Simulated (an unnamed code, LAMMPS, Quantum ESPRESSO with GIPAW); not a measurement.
# Reading the 17O spectrum of a model phosphosilicate glass

The model is a phosphosilicate glass of 25 atoms, P2Si4Na4O15, relaxed by DFT. Its 17O parameters were calculated by GIPAW (PBE, shifts against liquid water), field gradients by PAW.

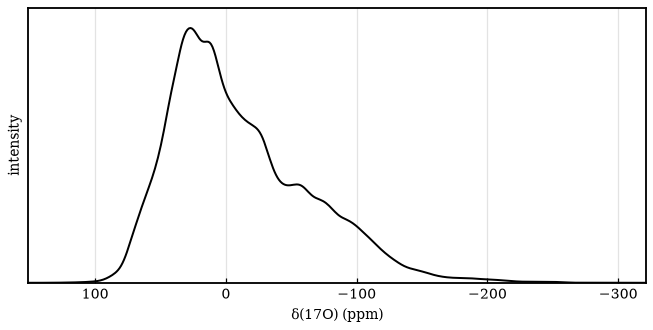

Simulated spectrum: 17O fast MAS, 9.4 T (54.3 MHz), central transition to second order, lines broadened by 12 ppm; rigid lattice, with dipolar and J couplings and satellite transitions left out. Well-separated maxima, weaker and overlapping ones left out (ppm: height): 27: 1.00.

| line | δ_iso (ppm) | span on the shift scale (ppm) | \|C_Q\| (MHz) | η_Q |
| --- | --- | --- | --- | --- |
| 1 | 94.4 | 87.2 | 6.48 | 0.59 |
| 2 | 88.8 | 76.6 | 7.60 | 0.36 |
| 3 | 88.4 | 64.2 | 5.03 | 0.14 |
| 4 | 85.7 | 83.3 | 5.19 | 0.32 |
| 5 | 85.3 | 87.6 | 7.72 | 0.17 |
| 6 | 82.4 | 81.5 | 5.94 | 0.14 |
| 7 | 77.6 | 73.3 | 5.65 | 0.19 |
| 8 | 70.0 | 97.7 | 8.02 | 0.21 |
| 9 | 58.2 | 56.8 | 5.47 | 0.46 |
| 10 | 49.9 | 49.9 | 2.92 | 0.10 |
| 11 | 48.5 | 72.3 | 6.10 | 0.39 |
| 12 | 47.7 | 65.3 | 5.94 | 0.29 |
| 13 | 43.2 | 66.1 | 6.33 | 0.39 |
| 14 | 41.9 | 68.9 | 3.15 | 0.05 |
| 15 | 36.8 | 81.8 | 6.73 | 0.13 |

Which structural unit stands behind each line?

In the model: bridging P-O-Si: lines 1, 2, 5, 8; non-bridging P-O: lines 3, 4, 6, 7; bridging Si-O-Si: lines 9, 11, 12, 13, 15; non-bridging Si-O: lines 10, 14. Some classes lie closer than the error of the calculation, or overlap, so these parameters alone don't settle every line.

```
atom       surroundings    further  mean bond (Å)  bridge angle (°)  δ_iso (ppm)
 O22    bridging P-O-Si  near 1 Na          1.668               125         94.4
 O13    bridging P-O-Si  near 1 Na          1.635               131         88.8
 O14   non-bridging P-O  near 2 Na          1.477                 -         88.4
 O25   non-bridging P-O  near 2 Na          1.524                 -         85.7
 O21    bridging P-O-Si  near 1 Na          1.639               142         85.3
 O11   non-bridging P-O  near 2 Na          1.543                 -         82.4
 O23   non-bridging P-O  near 2 Na          1.542                 -         77.6
 O17    bridging P-O-Si  near 1 Na          1.626               145         70.0
 O19   bridging Si-O-Si  near 1 Na          1.641               130         58.2
 O12  non-bridging Si-O  near 2 Na          1.570                 -         49.9
 O15   bridging Si-O-Si  near 1 Na          1.649               143         48.5
 O24   bridging Si-O-Si  near 1 Na          1.634               146         47.7
 O20   bridging Si-O-Si  near 1 Na          1.637               143         43.2
 O18  non-bridging Si-O  near 3 Na          1.560                 -         41.9
 O16   bridging Si-O-Si  near 1 Na          1.640               164         36.8
```

Non-bridging oxygens have smaller couplings than bridging ones (mean P_Q 4.7 against 6.8 MHz), as their bonds to the modifiers are more ionic. Over the 5 sites of class bridging Si-O-Si, δ_iso falls with the mean bridging angle, by 0.60 ppm for each degree (correlation -0.93; few points, so a rough guide). A cell this small, quenched at 20 K/ps, samples local units but gives no reliable shares of them. In tests on four oxide crystals this set-up gave field gradients 4 to 9 % above those of a second PAW code at oxygen, and 6 % below at Al in corundum. The k mesh (2×2×2, shifted) is coarse and was not converged for this cell. The reference line of 17O has a scatter of 5.0 ppm.

Wall times in the study that this comes from, which may hold more runs than are used here (PBE, Na4Si4P2O15, 25 atoms, k-mesh 2×2×2), on shared hosts:

| program | run | cutoff | hardware | wall time |
| --- | --- | --- | --- | --- |
| unnamed code | SCF and fields at the nuclei | 420 eV | 4 threads of Arm Neoverse V2 | 6.9 s |

Each time is that of one step. Some steps read the files of earlier runs, which need not all be listed here.

[Logs are printed without paths, hosts, clocks, repeated set-up lines and the standing remarks that a program may print on its own settings, such as how far it seeks lower states.]

[Hosts, paths, dates, database ids (printed as entryN), source tags and the programs' standing remarks are cut or masked in the printed files.]

[Where a shifted k mesh is named, it is that of the shielding runs; field gradients and relaxations by the unnamed code can have run on the unshifted mesh.]

[This study's Quantum ESPRESSO runs used a patched development version (8.0dev).]
